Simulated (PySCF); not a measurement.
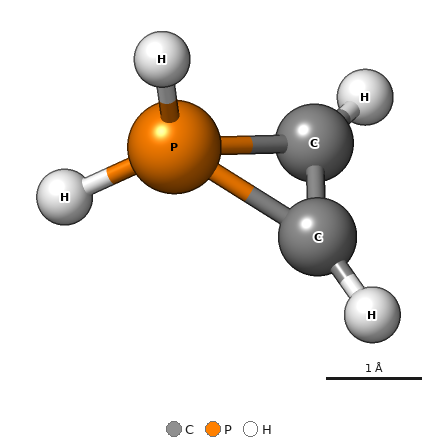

**Figure 1.** The structure (ball-and-stick view, seen at a tilt).

# Excited-state calculation of C2H4P (charge +1) (part 1 of 2)

The run: excited-state calculation of C2H4P, charge +1. Method and program: NEVPT2/6-31+G**, RHF (PySCF 2.14.0).

The geometry comes from this level: GFN2-xTB.

## Input file (calc.py)
```python
import numpy
from pyscf import gto, scf, mp, mcscf, mrpt
from rdkit import Chem

rd = Chem.MolFromMolFile('mol.sdf', removeHs=False, sanitize=False)
xyz = rd.GetConformer().GetPositions()
geom = [(a.GetSymbol(), tuple(x)) for a, x in zip(rd.GetAtoms(), xyz)]
for s, x in geom:
    print('%-2s %12.6f %12.6f %12.6f' % (s, *x))

mol = gto.Mole()
mol.atom = geom
mol.basis = '6-31+g**'
mol.max_memory = 1860
mol.verbose = 4
mol.charge = 1
mol.build()

mf = mol.RHF()
mf = mf.density_fit(auxbasis='def2-universal-jkfit')
mf.kernel()

pt = mp.MP2(scf.addons.convert_to_uhf(mf)).run()
noons, natorbs = mcscf.addons.make_natural_orbitals(pt)
print('natural occupations', numpy.round(noons[:40], 4))
cas = mcscf.CASSCF(mf, 5, 4)
cas.fix_spin_(ss=0.0)
cas = cas.state_average_([1 / 4] * 4)
cas.kernel(natorbs)
ci2 = mcscf.CASCI(mf, cas.ncas, cas.nelecas)
ci2.fix_spin_(ss=0.0)
ci2.fcisolver.nroots = 4
ci2.kernel(cas.mo_coeff)
states = [ci2.e_tot[i] + mrpt.NEVPT(ci2, root=i).kernel() for i in range(4)]
e_tot = states[0]
print('E = %.10f Eh' % e_tot)

roots = (numpy.array(states[1:]) - states[0]) * 27.211386
print('state  energy (Eh)  excitation (eV)')
for i, e in enumerate(states):
    print('%3d %16.8f %9.4f' % (i, e, (e - states[0]) * 27.211386))
```

## File mol.sdf
```

     RDKit          3D

  7  7  0  0  0  0  0  0  0  0999 V2000
   -0.7785   -0.5666   -0.2346 C   0  0  0  0  0  0  0  0  0  0  0  0
   -0.2490    0.5021   -0.8185 C   0  0  0  0  0  0  0  0  0  0  0  0
    0.6413    0.0415    0.6553 P   0  0  0  0  0  0  0  0  0  0  0  0
   -1.5612   -1.2974   -0.2896 H   0  0  0  0  0  0  0  0  0  0  0  0
   -0.3286    1.1795   -1.6459 H   0  0  0  0  0  0  0  0  0  0  0  0
    0.4338    0.7663    1.8109 H   0  0  0  0  0  0  0  0  0  0  0  0
    1.8421   -0.6255    0.5224 H   0  0  0  0  0  0  0  0  0  0  0  0
  2  1  2  0
  3  2  1  0
  3  1  1  0
  4  1  1  0
  5  2  1  0
  6  3  1  0
  7  3  1  0
M  CHG  1   3   1
M  END
$$$$
```

Command:
```bash
OMP_NUM_THREADS=1 python calc.py
```

## What the program printed
```
C     -0.778500    -0.566600    -0.234600
C     -0.249000     0.502100    -0.818500
P      0.641300     0.041500     0.655300
H     -1.561200    -1.297400    -0.289600
H     -0.328600     1.179500    -1.645900
H      0.433800     0.766300     1.810900
H      1.842100    -0.625500     0.522400

PySCF version 2.14.0

[INPUT] num. atoms = 7
[INPUT] num. electrons = 30
[INPUT] charge = 1
[INPUT] spin (= nelec alpha-beta = 2S) = 0
[INPUT] symmetry False subgroup None
[INPUT] Mole.unit = angstrom
[INPUT] Symbol           X                Y                Z      unit          X                Y                Z       unit  Magmom
[INPUT]  1 C     -0.778500000000  -0.566600000000  -0.234600000000 AA   -1.471151787974  -1.070718822179  -0.443329748823 Bohr   0.0
[INPUT]  2 C     -0.249000000000   0.502100000000  -0.818500000000 AA   -0.470541805017   0.948831487144  -1.546740832957 Bohr   0.0
[INPUT]  3 P      0.641300000000   0.041500000000   0.655300000000 AA    1.211881363684   0.078423634169   1.238337529427 Bohr   0.0
[INPUT]  4 H     -1.561200000000  -1.297400000000  -0.289600000000 AA   -2.950240425671  -2.451730674011  -0.547264685674 Bohr   0.0
[INPUT]  5 H     -0.328600000000   1.179500000000  -1.645900000000 AA   -0.620964004532   2.228931963924  -3.110300228422 Bohr   0.0
[INPUT]  6 H      0.433800000000   0.766300000000   1.810900000000 AA    0.819763192836   1.448097129254   3.422105038975 Bohr   0.0
[INPUT]  7 H      1.842100000000  -0.625500000000   0.522400000000 AA    3.481064494061  -1.182023690915   0.987192927473 Bohr   0.0

nuclear repulsion = 99.4140083115537
number of shells = 38
number of NR pGTOs = 145
number of NR cGTOs = 78
basis = 6-31+g**
ecp = {}

******** <class 'pyscf.df.df_jk.DFRHF'> ********
method = DFRHF
initial guess = minao
damping factor = 0
level_shift factor = 0
DIIS = <class 'pyscf.scf.diis.CDIIS'>
diis_start_cycle = 1
diis_space = 8
diis_damp = 0
SCF conv_tol = 1e-09
SCF conv_tol_grad = None
SCF max_cycles = 50
direct_scf = False
Set gradient conv threshold to 3.16228e-05
Initial guess from minao.
******** <class 'pyscf.df.df.DF'> ********
auxbasis = def2-universal-jkfit
init E= -419.39737774811
  HOMO = -0.295100055213076  LUMO = 0.0256313451190799  gap/eV = 8.72755
cycle= 1 E= -418.374938684058  delta_E= 1.02  |g|= 0.404  |ddm|= 2.43
  HOMO = -0.705094320190715  LUMO = -0.162136408110036  gap/eV = 14.77464
cycle= 2 E= -418.439020317815  delta_E= -0.0641  |g|= 0.135  |ddm|= 0.686
  HOMO = -0.635824861442333  LUMO = -0.114597392294734  gap/eV = 14.18332
cycle= 3 E= -418.444522320561  delta_E= -0.0055  |g|= 0.0368  |ddm|= 0.196
  HOMO = -0.643174175892444  LUMO = -0.112950190997584  gap/eV = 14.42813
cycle= 4 E= -418.445162204586  delta_E= -0.00064  |g|= 0.00959  |ddm|= 0.111
  HOMO = -0.641762743240145  LUMO = -0.11399687886803  gap/eV = 14.36124
cycle= 5 E= -418.445201871835  delta_E= -3.97e-05  |g|= 0.00262  |ddm|= 0.0293
  HOMO = -0.642061352968609  LUMO = -0.114002455265791  gap/eV = 14.36921
cycle= 6 E= -418.445207538641  delta_E= -5.67e-06  |g|= 0.000933  |ddm|= 0.0139
  HOMO = -0.641882831306117  LUMO = -0.114025630935531  gap/eV = 14.36373
cycle= 7 E= -418.445208478651  delta_E= -9.4e-07  |g|= 0.00018  |ddm|= 0.00654
  HOMO = -0.641850715325961  LUMO = -0.114030754508186  gap/eV = 14.36271
cycle= 8 E= -418.445208514989  delta_E= -3.63e-08  |g|= 2.37e-05  |ddm|= 0.00114
  HOMO = -0.64184882324372  LUMO = -0.114031087152999  gap/eV = 14.36265
cycle= 9 E= -418.445208515359  delta_E= -3.7e-10  |g|= 9.41e-06  |ddm|= 7.17e-05
  HOMO = -0.641848731368197  LUMO = -0.114030956378487  gap/eV = 14.36265
```

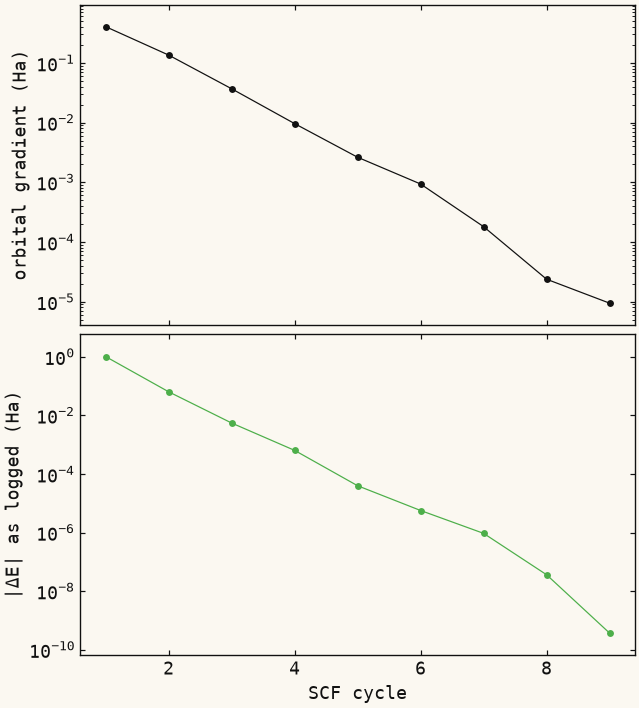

**Figure 2.** Convergence of the self-consistent field: orbital gradient and size of the energy change against the SCF cycle. The residual falls at every step.

```
Extra cycle  E= -418.445208515379  delta_E= -2.01e-11  |g|= 6.2e-06  |ddm|= 1.86e-05
converged SCF energy = -418.445208515379

******** <class 'pyscf.mp.dfump2.DFUMP2'> ********
nocc = (np.int64(15), np.int64(15)), nmo = (78, 78)
E(DFUMP2) = -418.829254329998  E_corr = -0.384045814619532
E(SCS-DFUMP2) = -418.828540234907  E_corr = -0.383331719528254
E_corr(same-spin) = -0.0894499130944425
E_corr(oppo-spin) = -0.294595901525089
natural occupations [2.0000e+00 1.9999e+00 1.9998e+00 1.9998e+00 1.9997e+00 1.9997e+00
 1.9996e+00 1.9842e+00 1.9780e+00 1.9740e+00 1.9738e+00 1.9654e+00
 1.9509e+00 1.9497e+00 1.9312e+00 4.7200e-02 3.8800e-02 2.6200e-02
 2.1400e-02 1.8400e-02 1.6500e-02 1.4100e-02 1.3300e-02 1.1100e-02
 8.5000e-03 8.0000e-03 7.6000e-03 7.1000e-03 6.6000e-03 6.1000e-03
 4.2000e-03 4.1000e-03 3.5000e-03 3.0000e-03 2.5000e-03 2.5000e-03
 2.4000e-03 2.0000e-03 1.9000e-03 1.8000e-03]

******** <class 'pyscf.mcscf.addons.StateAverageDFCASSCF'> ********
CAS (2e+2e, 5o), ncore = 13, nvir = 60
max_cycle_macro = 50
max_cycle_micro = 4
conv_tol = 1e-07
conv_tol_grad = None
orbital rotation max_stepsize = 0.02
orbital rotation threshold for CI restart = 0.01
augmented hessian ah_max_cycle = 30
augmented hessian ah_conv_tol = 1e-12
augmented hessian ah_linear dependence = 1e-14
augmented hessian ah_level shift = 1e-08
augmented hessian ah_start_tol = 2.5
augmented hessian ah_start_cycle = 3
augmented hessian ah_grad_trust_region = 3
kf_trust_region = 3
kf_interval = 4
ci_response_space = 4
ci_grad_trust_region = 3
with_dep4 0
natorb = False
canonicalization = True
sorting_mo_energy = False
ao2mo_level = 2
internal_rotation = False
******** <class 'pyscf.mcscf.addons.StateAverageSpinPenaltyFCISolver'> ********
max. cycles = 50
conv_tol = 1e-08
davidson only = True
linear dependence = 1e-12
level shift = 0.001
max iter space = 12
nroots = 4
pspace_size = 400
spin = None
State-average over 4 states with weights [0.25, 0.25, 0.25, 0.25]
DFCASCI/DFCASSCF: density fitting for JK matrix and 2e integral transformation
CASCI E = -418.183754323347  S^2 = 0.0000000
Set conv_tol_grad to 0.000316228
macro iter   1 ( 20 JK    4 micro), CASSCF E = -418.244805841291  dE = -6.10515179e-02  S^2 = 0.0000000
               |grad[o]|=0.119  |ddm|=0.0198  |maxRot[o]|=0.261
macro iter   2 ( 22 JK    4 micro), CASSCF E = -418.245757280273  dE = -9.51438982e-04  S^2 = 0.0000000
               |grad[o]|=0.0156  |ddm|=0.00437  |maxRot[o]|=0.0614
macro iter   3 ( 15 JK    3 micro), CASSCF E = -418.245761428465  dE = -4.14819243e-06  S^2 = 0.0000000
               |grad[o]|=0.00103  |ddm|=0.000409  |maxRot[o]|=0.00473
macro iter   4 (  1 JK    1 micro), CASSCF E = -418.245761429725  dE = -1.25942279e-09  S^2 = 0.0000000
               |grad[o]|=2.4e-05  |ddm|=1.41e-05  |maxRot[o]|=    0
1-step CASSCF converged in   4 macro ( 58 JK  12 micro) steps
CASSCF canonicalization
Density matrix diagonal elements [1.70689081 1.46780985 0.28234935 0.29590968 0.24704031]
CASSCF energy = -418.245761429725
CASCI E = -418.245761429725  E(CI) = -4.51523167547845  S^2 = 0.0000000
CASCI state-averaged energy = -418.245761429725
CASCI energy for each state
  State 0 weight 0.25  E = -418.473194716621 S^2 = 0.0000000
  State 1 weight 0.25  E = -418.203152505413 S^2 = 0.0000000
  State 2 weight 0.25  E = -418.168460853692 S^2 = 0.0000000
  State 3 weight 0.25  E = -418.138237643173 S^2 = 0.0000000

******** <class 'pyscf.mcscf.df.DFCASCI'> ********
CAS (2e+2e, 5o), ncore = 13, nvir = 60
natorb = False
canonicalization = True
sorting_mo_energy = False
******** <class 'pyscf.fci.addons.SpinPenaltyFCISolver'> ********
max. cycles = 200
conv_tol = 1e-08
davidson only = True
linear dependence = 1e-12
level shift = 0.001
max iter space = 12
nroots = 4
pspace_size = 400
spin = None
DFCASCI/DFCASSCF: density fitting for JK matrix and 2e integral transformation

WARN: Mulitple states found in CASCI solver. First state is used to compute the Fock matrix and natural orbitals in active space.

Density matrix diagonal elements [1.97090452 1.93184496 0.06814125 0.02627101 0.00283826]
CASCI converged
CASCI state   0  E = -418.473194712046  E(CI) = -4.74266495779943  S^2 = 0.0000000
CASCI state   1  E = -418.203152504468  E(CI) = -4.47262275022155  S^2 = 0.0000000
CASCI state   2  E = -418.168460853968  E(CI) = -4.43793109972216  S^2 = 0.0000000
CASCI state   3  E = -418.138237645217  E(CI) = -4.40770789097047  S^2 = 0.0000000

******** <class 'pyscf.mrpt.nevpt2.NEVPT'> ********
NEVPT2 (2e+2e, 5o), ncore = 13, nvir = 60
root = 0
Natural occ [1.97166785 1.93184481 0.06814126 0.02550787 0.00283821]
Natural orbital (expansion on meta-Lowdin AOs) in CAS space
               #1        #2        #3        #4        #5
0 C 1s           0.00045  -0.00000  -0.00000  -0.00027   0.00019
0 C 2s          -0.09818   0.00094  -0.00179   0.23405  -0.19615
0 C 3s          -0.00989  -0.00004  -0.00096   0.05591  -0.02352
0 C 4s           0.01657  -0.00002  -0.00026  -0.04227   0.03800
0 C 2px         -0.30771   0.40195  -0.40870   0.25637  -0.20631
0 C 2py         -0.04047  -0.40073   0.40850  -0.05358   0.03177
0 C 2pz         -0.29417  -0.36715   0.37406   0.33733  -0.25943
0 C 3px         -0.00308   0.00764  -0.08856   0.03520  -0.06226
0 C 3py         -0.00457  -0.00752   0.08844  -0.02749   0.01389
0 C 3pz          0.00117  -0.00704   0.08144   0.06908  -0.08442
0 C 4px          0.00905  -0.01053   0.00591  -0.01848  -0.04671
0 C 4py         -0.00468   0.01051  -0.00629   0.01002   0.00270
0 C 4pz          0.01493   0.00960  -0.00537  -0.03082  -0.05453
0 C 3dxy         0.00857   0.00106   0.01301  -0.00619  -0.02440
0 C 3dyz         0.00009  -0.01573   0.00380   0.00308  -0.00738
0 C 3dz^2       -0.01185   0.00164   0.02154   0.00789   0.02061
0 C 3dxz        -0.01886  -0.01680  -0.01197   0.01438   0.01092
0 C 3dx2-y2     -0.00844   0.03550   0.00903   0.00797   0.00178
1 C 1s          -0.00045   0.00000  -0.00000   0.00027   0.00019
1 C 2s           0.09769  -0.00073  -0.00129  -0.23380  -0.19481
1 C 3s           0.00992   0.00003  -0.00091  -0.05552  -0.02323
1 C 4s          -0.01660   0.00002  -0.00030   0.04243   0.03773
1 C 2px          0.28817   0.40175   0.40862  -0.32763  -0.25128
1 C 2py         -0.00275  -0.40058  -0.40782  -0.09134  -0.05996
1 C 2pz          0.31551  -0.36816  -0.37367  -0.26092  -0.20864
1 C 3px         -0.00097   0.00767   0.08892  -0.06597  -0.08146
1 C 3py         -0.00440  -0.00756  -0.08829  -0.03378  -0.02294
1 C 3pz          0.00328  -0.00701  -0.08101  -0.03506  -0.06312
1 C 4px         -0.01439  -0.01053  -0.00589   0.02986  -0.05327
1 C 4py         -0.00616   0.01054   0.00629   0.01307  -0.00945
1 C 4pz         -0.00906   0.00966   0.00537   0.01867  -0.04759
1 C 3dxy         0.00282  -0.01693  -0.00126   0.00120   0.00953
1 C 3dyz         0.01084  -0.00258  -0.01259  -0.00788   0.02515
1 C 3dz^2        0.00108  -0.02917  -0.00208  -0.00290  -0.01114
1 C 3dxz         0.01848   0.01864  -0.01037  -0.01413   0.00960
1 C 3dx2-y2      0.01331  -0.01743   0.02462  -0.01015   0.01594
2 P 1s          -0.00003  -0.00000   0.00001  -0.00003  -0.00365
2 P 2s           0.00034   0.00002  -0.00007   0.00036   0.03718
2 P 3s           0.00171   0.00010  -0.00023   0.00307   0.49224
2 P 4s           0.00000   0.00001  -0.00082   0.00072   0.02127
2 P 5s          -0.00002  -0.00001   0.00010  -0.00037  -0.14078
2 P 2px         -0.00189  -0.00018   0.00000  -0.00112   0.00134
2 P 2py         -0.00384   0.00019   0.00000  -0.00228   0.00009
2 P 2pz          0.00208   0.00016   0.00000   0.00123   0.00137
2 P 3px          0.28759   0.03529  -0.00030   0.25798  -0.28509
2 P 3py          0.58403  -0.03757  -0.00082   0.52523  -0.02048
2 P 3pz         -0.31608  -0.03244  -0.00089  -0.28169  -0.29127
2 P 4px         -0.02064   0.01047   0.00066   0.04651  -0.18306
2 P 4py         -0.04232  -0.01006  -0.00018   0.09469  -0.01240
2 P 4pz          0.02283  -0.00961   0.00032  -0.05075  -0.18694
2 P 5px          0.00320  -0.01131   0.00005  -0.02031  -0.01265
2 P 5py          0.00662   0.01113   0.00015  -0.04176  -0.00042
2 P 5pz         -0.00356   0.01036   0.00026   0.02207  -0.01269
2 P 3dxy        -0.04182   0.03858   0.01724   0.09760   0.00647
2 P 3dyz        -0.04024   0.04451  -0.01253   0.09244  -0.02258
2 P 3dz^2        0.03970   0.06715   0.02989  -0.09172  -0.04086
2 P 3dxz         0.00159  -0.00456  -0.03391  -0.00392  -0.12318
2 P 3dx2-y2     -0.01780  -0.04392   0.05132   0.04061  -0.06768
3 H 1s           0.20009  -0.00011   0.00123  -0.12085   0.00617
3 H 2s          -0.01688   0.00008  -0.00006   0.00456  -0.00077
3 H 2px          0.00623   0.00125  -0.01567  -0.00021  -0.01484
3 H 2py          0.00527  -0.00123   0.01589  -0.00852   0.00430
3 H 2pz          0.00100  -0.00114   0.01451   0.00909  -0.02085
4 H 1s          -0.20015   0.00019   0.00095   0.12034   0.00525
4 H 2s           0.01685  -0.00007  -0.00008  -0.00456  -0.00096
4 H 2px         -0.00117   0.00124   0.01584  -0.00859  -0.02011
4 H 2py          0.00482  -0.00123  -0.01584  -0.00908  -0.00640
4 H 2pz         -0.00659  -0.00114  -0.01434   0.00045  -0.01495
5 H 1s           0.00107   0.18122   0.00084  -0.00407  -0.24785
5 H 2s           0.00002   0.00903   0.00040  -0.00078  -0.08186
5 H 2px          0.00078   0.00723  -0.00375   0.01180  -0.02963
5 H 2py          0.00136  -0.01188  -0.00765   0.02469  -0.00157
5 H 2pz         -0.00088  -0.01552   0.00396  -0.01291  -0.02969
6 H 1s          -0.00150  -0.18140   0.00012  -0.00090  -0.24923
6 H 2s           0.00000  -0.00904   0.00002  -0.00002  -0.08240
6 H 2px          0.00084   0.01636   0.00374   0.01210  -0.02900
6 H 2py          0.00138  -0.01140   0.00753   0.02445  -0.00248
6 H 2pz         -0.00078  -0.00606  -0.00414  -0.01317  -0.03032
<CAS-nat-orb|mo-hf>  14     14       0.99868135
<CAS-nat-orb|mo-hf>  15     15       0.99148155
<CAS-nat-orb|mo-hf>  16     17       0.92455923
<CAS-nat-orb|mo-hf>  17     16       0.86299716
<CAS-nat-orb|mo-hf>  18     18      -0.50363617
<CAS-nat-orb|mo-hf>  18     19       0.57971046
<CAS-nat-orb|mo-hf>  18     26       0.41371629
<CAS-nat-orb|mo-hf>  18     29      -0.42030666
Using density fitting integrals for NEVPT2
Sr    (-1)',   E = -0.01300080041620
Si    (+1)',   E = -0.01450415124215
Sijrs (0)  ,   E = -0.13911151667853
Sijr  (+1) ,   E = -0.03827833122623
Srsi  (-1) ,   E = -0.08505098468060
Srs   (-2) ,   E = -0.01546845743805
Sij   (+2) ,   E = -0.00549024234474
Sir   (0)' ,   E = -0.05765121363686
Nevpt2 Energy = -0.368555697663356
```

Run time: the PySCF run behind this (7 atoms in its input) needed 13 s (wall time) on one thread of Arm Neoverse V2. The host was shared with other jobs.
